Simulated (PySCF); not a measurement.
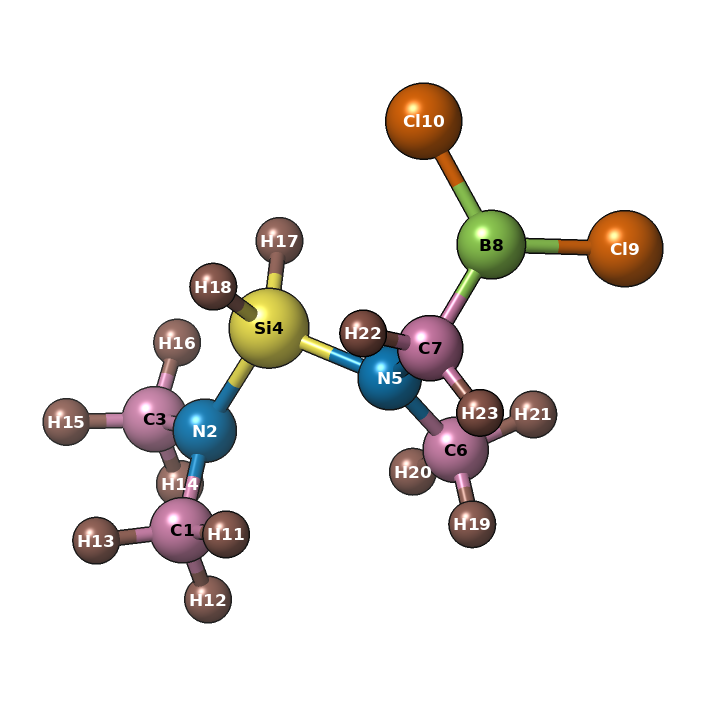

Computed geometry: PBE0-D3(BJ)/def2-SVP optimisation. No frequency run is at hand to confirm it as a minimum. Electric field gradients from the ground-state density, PBE0/pcSseg-1 (PySCF 2.14.0), non-relativistic apart from any core potentials.

Give the largest field-gradient component, the quadrupole coupling constant and the asymmetry for 14N at N2 (Q = 20.44 mb), 14N at N5 (Q = 20.44 mb), 11B at B8 (Q = 40.59 mb), 35Cl at Cl9 (Q = −81.7 mb), 35Cl at Cl10 (Q = −81.7 mb), 2H at H11 (Q = 2.86 mb), 2H at H12 (Q = 2.86 mb), 2H at H13 (Q = 2.86 mb), 2H at H14 (Q = 2.86 mb).

| atom | V_zz (a.u.) | e²qQ/h (MHz) | η |
| --- | --- | --- | --- |
| N2 | −1.114 | −5.35 | 0.36 |
| N5 | −1.025 | −4.92 | 0.48 |
| B8 | 0.361 | 3.45 | 0.82 |
| Cl9 | 2.198 | −42.2 | 0.59 |
| Cl10 | 2.226 | −42.7 | 0.51 |
| H11 | 0.285 | 0.192 | 0.08 |
| H12 | 0.278 | 0.187 | 0.06 |
| H13 | 0.276 | 0.185 | 0.05 |
| H14 | 0.277 | 0.186 | 0.06 |

Run time: the PBE0/pcSseg-1 NMR shielding run behind this (23 atoms in its input) took 74 s of wall time on one thread of Arm Neoverse V2, with a peak memory of 1.3 GiB. The host was shared, so the time is rough.
